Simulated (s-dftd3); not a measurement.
C2H2AlFO: dispersion calculation

C2H2AlFO, computed with D3 (mpwlyp) (s-dftd3 1.4.0).

A bond length was changed on purpose from its optimised value.

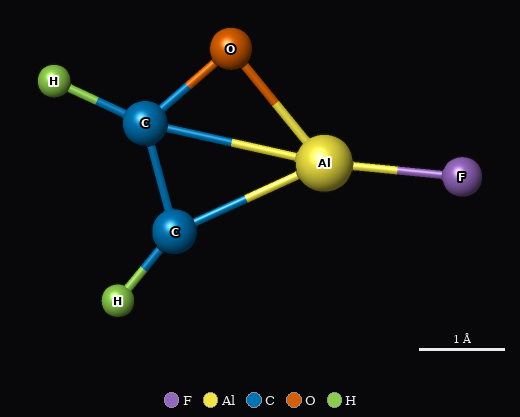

*The input geometry (ball-and-stick view, seen at a tilt). Sticks mark near contacts.*

Bond lengths as drawn: Al–C 1.97 to 2.17 Å, Al–F 1.64 Å, Al–O 1.75 Å, C–C 1.34 Å, C–H 1.07 to 1.19 Å and C–O 1.36 Å.

Key numbers:

```tsv
quantity	value
outcome	converged
dispersion energy	−0.001474 hartree
hardware	1 thread of Intel Xeon (Granite Rapids), 192 GiB of memory available, shared host
peak memory	0.07 GiB
```

Settings noted for this run: atm; damping; grad; pair; prop.

Input (coord):
```
$coord
     -2.610524360342      -4.735842640925       1.070510952339  f
     -1.129451510166      -2.098181813433       0.359029066418  al
      0.343060880665       1.141583551886       1.436532005418  c
      0.806043781198       1.234501385434      -1.057434047557  c
      0.015779213141      -0.782289923811      -2.457380955202  o
      0.841967474827       2.555967967124       2.802747301739  h
      1.826010228882       2.829547397638      -2.263874889767  h
$end
```

Launch command:
```bash
s-dftd3 coord --zero mpwlyp --pair-resolved --json
```

What the program printed:
```
-----------------------------------
 s i m p l e   D F T - D 3  v1.4.0
-----------------------------------

Zero (Chai-Head-Gordon) damping: mpwlyp-D3(0)
--------------------
  s6         1.0000
  s8         1.0980
  s9         0.0000
 rs6         1.2390
 rs8         1.0000
 alp        14.0000
--------------------

Dispersion energy:      -1.4735604392474E-03 Eh

Pairwise representation of dispersion (in kcal/mol):
----------------------------------------------------------------------------------
     #    Z          #    Z        additive  (rel.)   non-add.  (rel.)      total
----------------------------------------------------------------------------------
     1    9 f        2   13 al    -8.56E-04 ( 100%)   0.00E+00 (   0%)  -8.56E-04
     1    9 f        3    6 c     -5.07E-02 ( 100%)   0.00E+00 (   0%)  -5.07E-02
     1    9 f        4    6 c     -3.09E-02 ( 100%)   0.00E+00 (   0%)  -3.09E-02
     1    9 f        5    8 o     -5.42E-02 ( 100%)   0.00E+00 (   0%)  -5.42E-02
     1    9 f        6    1 h     -5.28E-03 ( 100%)   0.00E+00 (   0%)  -5.28E-03
     1    9 f        7    1 h     -2.35E-03 ( 100%)   0.00E+00 (   0%)  -2.35E-03
     2   13 al       1    9 f     -8.56E-04 ( 100%)   0.00E+00 (   0%)  -8.56E-04
     2   13 al       3    6 c     -1.45E-03 ( 100%)   0.00E+00 (   0%)  -1.45E-03
     2   13 al       4    6 c     -2.65E-03 ( 100%)   0.00E+00 (   0%)  -2.65E-03
     2   13 al       5    8 o     -1.66E-03 ( 100%)   0.00E+00 (   0%)  -1.66E-03
     2   13 al       6    1 h     -5.80E-02 ( 100%)   0.00E+00 (   0%)  -5.80E-02
     2   13 al       7    1 h     -7.08E-02 ( 100%)   0.00E+00 (   0%)  -7.08E-02
     3    6 c        1    9 f     -5.07E-02 ( 100%)   0.00E+00 (   0%)  -5.07E-02
     3    6 c        2   13 al    -1.45E-03 ( 100%)   0.00E+00 (   0%)  -1.45E-03
     3    6 c        4    6 c     -9.27E-05 ( 100%)   0.00E+00 (   0%)  -9.27E-05
     3    6 c        5    8 o     -3.01E-02 ( 100%)   0.00E+00 (   0%)  -3.01E-02
     3    6 c        6    1 h     -6.49E-05 ( 100%)   0.00E+00 (   0%)  -6.49E-05
     3    6 c        7    1 h     -2.66E-02 ( 100%)   0.00E+00 (   0%)  -2.66E-02
     4    6 c        1    9 f     -3.09E-02 ( 100%)   0.00E+00 (   0%)  -3.09E-02
     4    6 c        2   13 al    -2.65E-03 ( 100%)   0.00E+00 (   0%)  -2.65E-03
     4    6 c        3    6 c     -9.27E-05 ( 100%)   0.00E+00 (   0%)  -9.27E-05
     4    6 c        5    8 o     -4.06E-04 ( 100%)   0.00E+00 (   0%)  -4.06E-04
     4    6 c        6    1 h     -1.44E-02 ( 100%)   0.00E+00 (   0%)  -1.44E-02
     4    6 c        7    1 h     -1.24E-04 ( 100%)   0.00E+00 (   0%)  -1.24E-04
     5    8 o        1    9 f     -5.42E-02 ( 100%)   0.00E+00 (   0%)  -5.42E-02
     5    8 o        2   13 al    -1.66E-03 ( 100%)   0.00E+00 (   0%)  -1.66E-03
     5    8 o        3    6 c     -3.01E-02 ( 100%)   0.00E+00 (   0%)  -3.01E-02
     5    8 o        4    6 c     -4.06E-04 ( 100%)   0.00E+00 (   0%)  -4.06E-04
     5    8 o        6    1 h     -3.29E-02 ( 100%)   0.00E+00 (   0%)  -3.29E-02
     5    8 o        7    1 h     -4.87E-02 ( 100%)   0.00E+00 (   0%)  -4.87E-02
     6    1 h        1    9 f     -5.28E-03 ( 100%)   0.00E+00 (   0%)  -5.28E-03
     6    1 h        2   13 al    -5.80E-02 ( 100%)   0.00E+00 (   0%)  -5.80E-02
     6    1 h        3    6 c     -6.49E-05 ( 100%)   0.00E+00 (   0%)  -6.49E-05
     6    1 h        4    6 c     -1.44E-02 ( 100%)   0.00E+00 (   0%)  -1.44E-02
     6    1 h        5    8 o     -3.29E-02 ( 100%)   0.00E+00 (   0%)  -3.29E-02
     6    1 h        7    1 h     -3.02E-02 ( 100%)   0.00E+00 (   0%)  -3.02E-02
     7    1 h        1    9 f     -2.35E-03 ( 100%)   0.00E+00 (   0%)  -2.35E-03
     7    1 h        2   13 al    -7.08E-02 ( 100%)   0.00E+00 (   0%)  -7.08E-02
     7    1 h        3    6 c     -2.66E-02 ( 100%)   0.00E+00 (   0%)  -2.66E-02
     7    1 h        4    6 c     -1.24E-04 ( 100%)   0.00E+00 (   0%)  -1.24E-04
     7    1 h        5    8 o     -4.87E-02 ( 100%)   0.00E+00 (   0%)  -4.87E-02
     7    1 h        6    1 h     -3.02E-02 ( 100%)   0.00E+00 (   0%)  -3.02E-02
----------------------------------------------------------------------------------
 total dispersion energy          -9.25E-01 ( 100%)   0.00E+00 (   0%)  -9.25E-01
----------------------------------------------------------------------------------

[Info] Writing Dispersion energy to '.EDISP'
[Info] JSON dump of results written to 'dftd3.json'
```

The s-dftd3 run behind this (7 atoms in its input) took 0.02 s on one thread of Intel Xeon 6975P-C (Granite Rapids). The machine was shared with other jobs, which can slow a run.
